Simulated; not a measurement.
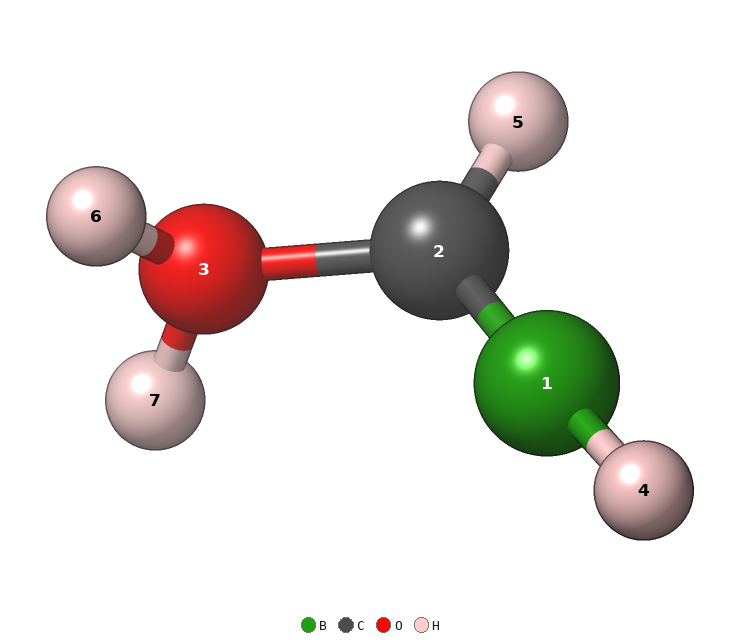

The atoms are numbered. Charge +1, singlet. Computed geometry: PBE0-D4/def2-TZVP optimisation. No frequency run is at hand to confirm it as a minimum.

Estimate the angles C2–B1–H4, B1–C2–O3, B1–C2–H5, O3–C2–H5, C2–O3–H6, H6–O3–H7.

```json
{"angle": "C2–B1–H4", "degrees": "177.6"}
{"angle": "B1–C2–O3", "degrees": "123.8"}
{"angle": "B1–C2–H5", "degrees": "125.4"}
{"angle": "O3–C2–H5", "degrees": "110.8"}
{"angle": "C2–O3–H6", "degrees": "117.8"}
{"angle": "H6–O3–H7", "degrees": "114.1"}
```

Time and hardware: the PBE0-D4/def2-TZVP run behind this (7 atoms in its input) needed 11 s of wall time on 2 threads of Arm Neoverse V1. The host was shared, and the program was a development build.
